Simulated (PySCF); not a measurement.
# KLi: single-point calculation

System: KLi (Lithium Potassium), multiplicity 3, SMILES [Li][K].
Method: B3LYP/6-31G*, UKS (PySCF 2.14.0).

The geometry is that of the parent species in another charge or spin state.

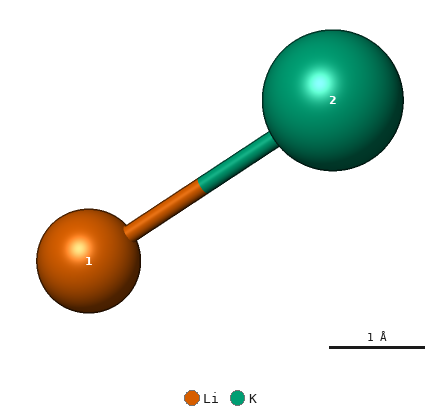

*The structure as given in the input (ball-and-stick view, seen at an oblique angle; atoms are numbered from 1 in the order of the input). Sticks mark near contacts.*

## The input (job.py)
```python
from pyscf import gto, dft

system = gto.M(
    atom='geometry.xyz',
    spin=2,
    verbose=3,
    max_memory=1860,
    basis='6-31g*',
)

myscf = dft.UKS(system)
myscf.xc = 'b3lyp'
myscf.conv_tol = 1e-10
myscf.grids.level = 5
myscf.kernel()
if not myscf.converged:
    myscf = myscf.newton().run(myscf.mo_coeff, myscf.mo_occ)

etot = myscf.e_tot
print('Final energy', etot)
```

## File geometry.xyz
```
2
KLi
Li     0.000000     0.000000     0.000000
K      0.000000     0.000000     3.270000
```

Hardware: 1 thread of AMD EPYC (Zen 5), 16 GiB of memory available, shared host.

Run as:
```bash
OMP_NUM_THREADS=1 python job.py
```

## What the program printed
```
WARN: HOMO -0.0677093590131304 >= LUMO -0.135813769590817

converged SCF energy = -607.370173964843  <S^2> = 2.0000232  2S+1 = 3.0000155
Final energy -607.3701739648429
```

## Summary

| quantity | value |
| --- | --- |
| outcome | converged |
| total energy | −607.370174 hartree |
| basis functions | 36 |
| ⟨S²⟩ | 2.000 |
| dipole moment | 0.17 D |
| wall time | 1.6 s |
| peak memory | 0.23 GiB |
